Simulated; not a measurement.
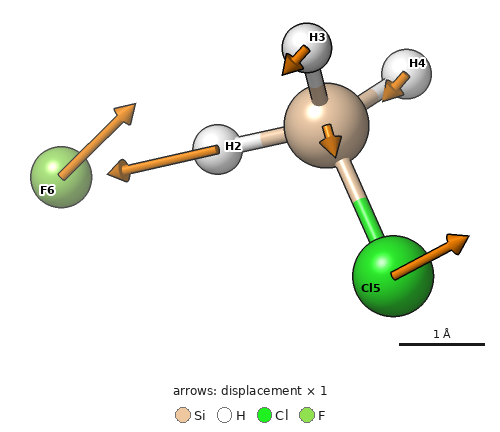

This is a relaxation of SiH₃ClF (multiplicity 2). The starting structure is drawn; orange arrows show the displacements, at their true length. The two geometries are superimposed by the best rigid fit.

A ball-and-stick model, seen at a tilt.

The run was meant to prepare an end point of a later path (reaction) calculation, from a guessed geometry; whether the relaxed structure still is that end point isn't judged here.

All numbers below come from UKS PBE0/def2-SVP. Settings: collinear spin; force threshold 0.03 eV/Å; at most 50 steps.

Q: Describe the change and its energy.

A: The largest move after the best rigid fit is that of an H atom, 1.51 Å. By element the largest moves are H 1.51 Å, F 1.30 Å, Cl 1.11 Å, Si 0.43 Å. Near-neighbour distances that change, for instance: H–Si 1.475 → 3.086 Å, F–H 2.111 → 0.924 Å, Cl–Si 2.062 → 2.079 Å, H–Si 1.488 → 1.493 Å. New bonds form, among them: F–H (2.11 → 0.92 Å). Bonds break, among them: H–Si (1.47 → 3.09 Å). The energy falls by 1.811 eV in 26 accepted moves (31 points after the start). The largest force component goes from 0.71 to 0.00083 eV/Å. The line search rejected the trial steps at points 9, 13, 17, 21, 24 of the run, counted from 0. The forces were under the threshold at step 27 (counted from 0), but the run went on from there.

Time and hardware: the PBE0/def2-SVP relaxation behind this (6 atoms in its input) needed 1.9 min on one thread of Arm Neoverse V1, with a peak memory of 0.17 GiB. Command: `dft run input.yaml --threads 1 --pin off --max-ram 2048MiB --backend cpu --events-out ev --progress --plain --runs-dir out`. The host was shared, so the time is rough. The program was a development build.
